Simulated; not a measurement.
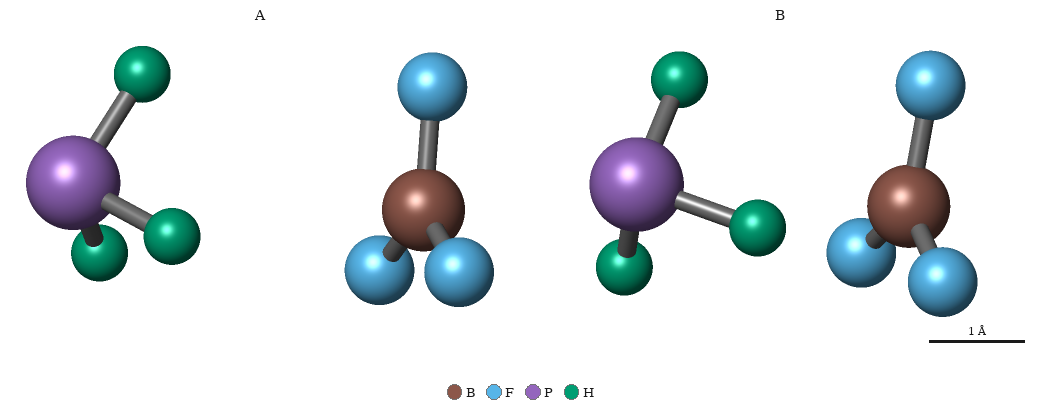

Two geometries of BPH3F3, drawn at one scale. One is the start of a relaxation, the other its converged end. A ball-and-stick model, seen from a free direction.

These are results of an electronic-structure code, RHF/def2-SVP, not measurements. Set-up: no spin polarisation; force threshold 0.03 eV/Å; at most 50 steps.

> Which geometry has the lower energy?

Structure A is the relaxed one. The run was meant to prepare an end point of a later path (reaction) calculation, from a guessed geometry; whether the relaxed structure still is that end point isn't judged here. The atom that moves furthest after the best rigid fit is an H atom (0.82 Å). By element the largest moves are H 0.82 Å, F 0.47 Å, P 0.46 Å, B 0.43 Å. Near-neighbour distances that change, for instance: B–F 1.309 → 1.298 Å. Over 14 accepted moves (17 points after the start) the energy falls by 5.94 kcal/mol. The largest force component goes from 0.57 to 0.016 eV/Å. The line search rejected the trial steps at points 7, 9, 15 of the run, counted from 0. The forces were under the threshold at step 6 (counted from 0), but the run went on from there.

Limits of the set-up: Hartree-Fock leaves out electron correlation.

Cost: the run behind this (8 atoms in its input) took 27 s of wall time on one thread of Intel Xeon Platinum 8488C (Sapphire Rapids), with a peak memory of 0.18 GiB. Launch command: `dft run input.yaml --threads 1 --pin off --max-ram 2048MiB --backend cpu --events-out ev --progress --plain --runs-dir out`. The host was shared, and the program was a development build.
